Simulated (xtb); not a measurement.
**C2H4O2S (SMILES O=COCS) at 3 levels**

We compute a comparison of 3 runs (GFN-FF, GFN0-xTB, GFN1-xTB) of C2H4O2S. 

The results are computed with xtb 6.7.1.

4 further runs of the same task are left out: 1 that didn't finish, 3 set aside as unsound or not needed.

## (1) The molecule

The species is C2H4O2S (9 atoms), meant as a singlet with charge 0. As SMILES, `O=COCS`. The shape was relaxed beforehand at GFN2-xTB. This is one conformer, not always the lowest.

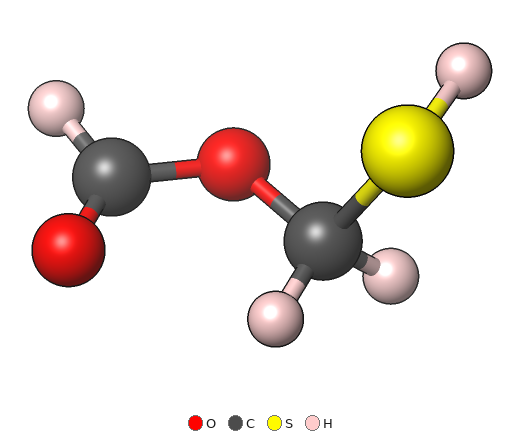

The structure, seen from a chosen angle (oxygen red, carbon dark grey, sulfur yellow, hydrogen pink).

## (2) Energy and forces at GFN-FF (run 1)

Input file mol.coord:

```
$coord
     -3.450583211783      1.758106700046      1.045868923674  o
     -2.986239708440     -0.265544315032      0.174950844618  c
     -0.713636173704     -1.321617759780     -0.050550173834  o
      1.405918442199      0.111096998867      0.714788906640  c
      3.066194020773      1.434604484771     -1.995456301299  s
     -4.396617904293     -1.607476630652     -0.561645501500  h
      0.815038877551      1.717987814420      1.871792623703  h
      2.673735699211     -1.138843449006      1.750717870898  h
      3.753430720515     -0.775997135816     -2.982951584983  h
$end
```

The run is started by

```
xtb --gff --chrg 0 --grad -- mol.coord | tee run.log
```

Output:

```text
* xtb version 6.7.1
[...]
         ::                     SUMMARY                     ::
         :::::::::::::::::::::::::::::::::::::::::::::::::::::
         :: total energy              -1.304142260868 Eh    ::
         :: gradient norm              0.048022421372 Eh/a0 ::
         ::.................................................::
         :: bond energy               -1.273631106127 Eh    ::
         :: angle energy               0.009838053028 Eh    ::
         :: torsion energy             0.000879231905 Eh    ::
         :: repulsion energy           0.078016665428 Eh    ::
         :: electrostat energy        -0.113244837351 Eh    ::
         :: dispersion energy         -0.003771416739 Eh    ::
         :: HB energy                 -0.000006760699 Eh    ::
         :: XB energy                 -0.000000689214 Eh    ::
         :: bonded atm energy         -0.002221401100 Eh    ::
         :: external energy            0.000000000000 Eh    ::
         :: add. restraining           0.000000000000 Eh    ::
         :: total charge               0.000000000000 e     ::
[...]
molecular dipole:
                 x           y           z       tot (Debye)
 q only:        1.151      -0.561      -0.239       3.310
           -------------------------------------------------
          | TOTAL ENERGY               -1.304142260868 Eh   |
          | GRADIENT NORM               0.048022421372 Eh/α |
           -------------------------------------------------
########################################################################
[WARNING] Runtime exception occurred
-1- gfnff_setup: Could not read topology file.
########################################################################
[...]
```

Standard error:

```text
normal termination of xtb
```

It took 0.013 s on 1 thread of Arm Neoverse V2, shared host.

## (3) Energy and forces at GFN0-xTB (run 2)

Input file geom.xyz:

```xyz
9

O     -1.825970     0.930350     0.553450
C     -1.580250    -0.140520     0.092580
O     -0.377640    -0.699370    -0.026750
C      0.743980     0.058790     0.378250
S      1.622560     0.759160    -1.055950
H     -2.326590    -0.850640    -0.297210
H      0.431300     0.909120     0.990510
H      1.414880    -0.602650     0.926440
H      1.986230    -0.410640    -1.578510
```

The run is started by

```
xtb geom.xyz --gfn 0 --grad -P 1 | tee xtb.out
```

Output:

```text
* xtb version 6.7.1
[...]
          :  # basis functions                  34          :
[...]
          :  # electrons                        30          :
[...]
 Zeroth order Hamiltonian       ...        0 min,  0.000 sec ( 17.395%)
[...]
         ::                     SUMMARY                     ::
         :::::::::::::::::::::::::::::::::::::::::::::::::::::
         :: total energy             -16.239898177575 Eh    ::
         :: gradient norm              0.040373925881 Eh/a0 ::
         :: HOMO-LUMO gap              4.371526550622 eV    ::
         ::.................................................::
         :: H0 energy                -16.271537598638 Eh    ::
         :: repulsion energy           0.127625418995 Eh    ::
         :: electrostat energy        -0.056931042226 Eh    ::
         :: -> Gsolv                   0.000000000000 Eh    ::
         ::    -> Gsasa                0.000000000000 Eh    ::
         ::    -> Gshift               0.000000000000 Eh    ::
         :: dispersion energy         -0.002221594441 Eh    ::
         :: short-range corr.         -0.036833361264 Eh    ::
         :: add. restraining           0.000000000000 Eh    ::
         :: total charge              -0.000000000000 e     ::
         :::::::::::::::::::::::::::::::::::::::::::::::::::::
[...]
        15        2.0000           -0.4036354             -10.9835 (HOMO)
        16                         -0.2429848              -6.6120 (LUMO)
[...]
     #   Z          covCN         q      C6AA      α(0)
     1   8          0.856    -0.546    24.755     6.676
     2   6          2.664     0.555    19.019     7.113
     3   8          1.713    -0.413    20.922     6.189
     4   6          3.698     0.073    21.829     6.760
     5  16          1.901    -0.028   139.647    19.924
     6   1          0.923     0.040     2.443     2.444
     7   1          0.924     0.131     1.528     1.933
     8   1          0.925     0.087     1.911     2.162
     9   1          0.923     0.101     1.773     2.083
[...]
          | TOTAL ENERGY              -16.239898177575 Eh   |
          | GRADIENT NORM               0.040373925881 Eh/α |
          | HOMO-LUMO GAP               4.371526550622 eV   |
           -------------------------------------------------
[...]
```

Standard error:

```text
normal termination of xtb
```

It took 0.017 s on 1 thread of Arm Neoverse V2, shared host.

## (4) Energy and forces at GFN1-xTB (run 3)

Input file struc.xyz:

```xyz
9
C2H4O2S
O     -1.82597     0.93035     0.55345
C     -1.58025    -0.14052     0.09258
O     -0.37764    -0.69937    -0.02675
C      0.74398     0.05879     0.37825
S      1.62256     0.75916    -1.05595
H     -2.32659    -0.85064    -0.29721
H      0.43130     0.90912     0.99051
H      1.41488    -0.60265     0.92644
H      1.98623    -0.41064    -1.57851
```

The run is started by

```
xtb struc.xyz --json --grad -u 0 --gfn 1 --parallel 1 | tee out.txt
```

Output:

```text
* xtb version 6.7.1
[...]
          :  # basis functions                  34          :
[...]
          :  # electrons                        30          :
[...]
          :  Hamiltonian                  GFN1-xTB          :
[...]
          :  net charge                          0          :
          :  unpaired electrons                  0          :
[...]
   *** convergence criteria satisfied after 10 iterations ***
[...]
         ::                     SUMMARY                     ::
         :::::::::::::::::::::::::::::::::::::::::::::::::::::
         :: total energy             -19.474871923164 Eh    ::
         :: gradient norm              0.020232669771 Eh/a0 ::
         :: HOMO-LUMO gap              4.046138404497 eV    ::
         ::.................................................::
         :: SCC energy               -19.605268282624 Eh    ::
         :: -> electrostatic           0.086309299093 Eh    ::
         :: repulsion energy           0.133209912238 Eh    ::
         :: dispersion energy         -0.002813552778 Eh    ::
         :: halogen bond corr.         0.000000000000 Eh    ::
         :: add. restraining           0.000000000000 Eh    ::
         :: total charge               0.000000000000 e     ::
         :::::::::::::::::::::::::::::::::::::::::::::::::::::
[...]
        15        2.0000           -0.4189889             -11.4013 (HOMO)
        16                         -0.2702961              -7.3551 (LUMO)
[...]
     #   Z sym  total        # sym  WBO       # sym  WBO       # sym  WBO
 ---------------------------------------------------------------------------
     1   8      1.989 --     2      1.759     3      0.145
     2   6      3.834 --     1      1.759     3      1.114     6      0.930
     3   8      2.224 --     2      1.114     4      0.913     1      0.145
     4   6      3.883 --     5      0.984     8      0.981     7      0.972
                             3      0.913
     5  16      2.017 --     4      0.984     9      0.975
     6   1      1.011 --     2      0.930
     7   1      1.015 --     4      0.972
     8   1      1.019 --     4      0.981
     9   1      0.990 --     5      0.975
 ---------------------------------------------------------------------------
[...]
          | TOTAL ENERGY              -19.474871923164 Eh   |
          | GRADIENT NORM               0.020232669771 Eh/α |
          | HOMO-LUMO GAP               4.046138404497 eV   |
           -------------------------------------------------
[...]
```

Standard error:

```text
normal termination of xtb
```

Run time: 0.017 s. Hardware: 1 thread of Arm Neoverse V2, shared host.

## (5) All runs side by side

```
run     level  energy (Eh)  dipole moment (D)  dispersion energy (kJ/mol)  largest force (eV/Å)  wall time
  1    GFN-FF    -1.304142               3.31                       -9.90                 1.364    0.013 s
  2  GFN0-xTB   -16.239898               4.11                       -5.83                 1.572    0.017 s
  3  GFN1-xTB   -19.474872               3.40                       -7.39                 0.716    0.017 s
```

## (6) Summary of results

```
                       quantity         value
            run 3: total energy  -19.47487 Eh
           run 3: dipole moment        3.40 D
             run 3: HOMO energy     -11.40 eV
             run 3: LUMO energy      -7.36 eV
           run 3: HOMO–LUMO gap       4.05 eV
       run 3: dispersion energy  -7.39 kJ/mol
run 3: largest force on an atom    0.716 eV/Å
```

In words: The dipole moment (its size) runs from 3.31 D (GFN-FF) to 4.11 D (GFN0-xTB). Force-field and semi-empirical energies have zeros of their own, so their totals don't compare. All runs together took 0.047 s, the longest 0.017 s.
